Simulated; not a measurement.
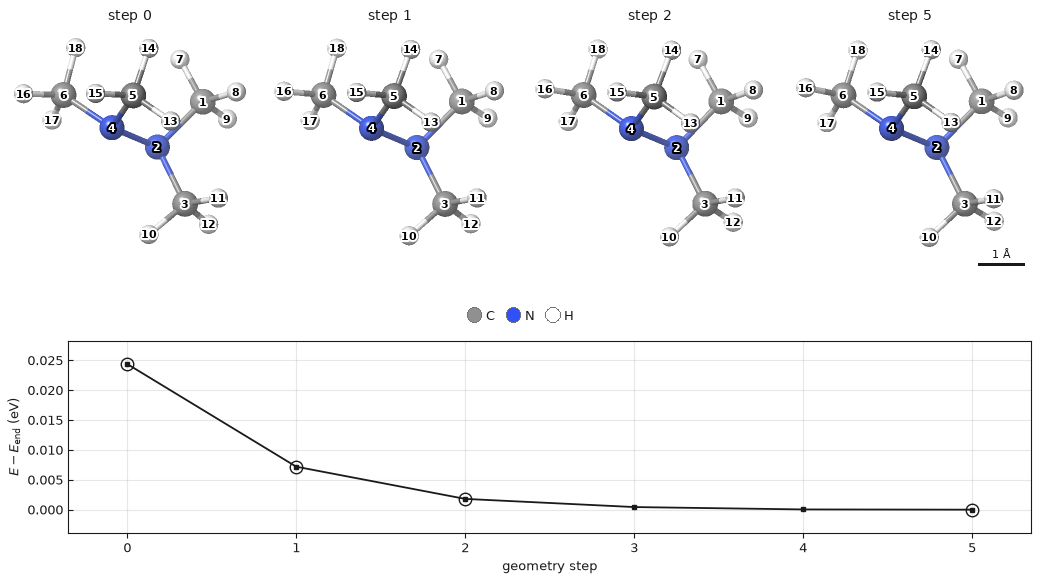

Frames of a relaxation of C₄H₁₂N₂, marked on the history of the run. The picture is a ball-and-stick view, seen from a free direction.

The start comes from GFN2-xTB.

These are results of RKS PBE0-D4/def2-TZVP, not measurements.

Input file:
```yaml
crystal:
  periodic: [false, false, false]
  atoms:
    - {symbol: C, position_ang: [0.136520, -1.615010, 0.249860]}
    - {symbol: N, position_ang: [0.583310, -0.260450, 0.521300]}
    - {symbol: C, position_ang: [1.950570, -0.042860, 0.102670]}
    - {symbol: N, position_ang: [-0.256070, 0.780650, 0.068170]}
    - {symbol: C, position_ang: [-0.722070, 0.684910, -1.303300]}
    - {symbol: C, position_ang: [-1.338740, 1.014760, 0.998150]}
    - {symbol: H, position_ang: [-0.905300, -1.718330, 0.548510]}
    - {symbol: H, position_ang: [0.238940, -1.908130, -0.805950]}
    - {symbol: H, position_ang: [0.735680, -2.294090, 0.855430]}
    - {symbol: H, position_ang: [2.195810, 1.002500, 0.272590]}
    - {symbol: H, position_ang: [2.130130, -0.284700, -0.955880]}
    - {symbol: H, position_ang: [2.602070, -0.668150, 0.712250]}
    - {symbol: H, position_ang: [0.121890, 0.476380, -1.958220]}
    - {symbol: H, position_ang: [-1.492150, -0.086370, -1.453270]}
    - {symbol: H, position_ang: [-1.142550, 1.649480, -1.583670]}
    - {symbol: H, position_ang: [-1.764530, 1.996270, 0.792880]}
    - {symbol: H, position_ang: [-0.929310, 1.005640, 2.005300]}
    - {symbol: H, position_ang: [-2.144200, 0.267510, 0.933200]}
basis:
  gaussian: {orbitals: def2-TZVP}
hamiltonian: {xc: pbe0, dispersion: d4}
relax: {f_tol: 0.005, max_steps: 150}
```

Run as
```bash
dft run in.yaml --threads 4 --pin off --events-out ev --progress --plain --max-ram 11315MiB
```

What happens along the run?

After 5 geometry steps the energy has fallen by 0.024 eV. The largest force component goes from 0.37 to 0.0047 eV/Å. The largest moves after the best rigid fit, 0.15 Å, are those of H16 and H17. Largest moves by element: H 0.15 Å, C 0.03 Å, N 0.02 Å. Near-neighbour distances that change, for instance: N2–C3 1.446 → 1.441 Å. From step 0 to 1: H atoms move most (0.05 Å), energy −0.017 eV. From step 1 to 2: H atoms move most (0.06 Å), energy −0.005 eV. From step 2 to 5: H atoms move most (0.05 Å), energy −0.002 eV.

| step | E − E(0), eV | largest force component, eV/Å |
| --- | --- | --- |
| 0 | 0.0000 | 0.3681 |
| 1 | -0.0172 | 0.1342 |
| 2 | -0.0226 | 0.0831 |
| 3 | -0.0239 | 0.0269 |
| 4 | -0.0243 | 0.0060 |
| 5 | -0.0244 | 0.0047 |

The PBE0-D4/def2-TZVP relaxation behind this (18 atoms in its input) took 49 s of wall time on 4 threads of Arm Neoverse V1. The host was shared with other jobs. The program was a development build.
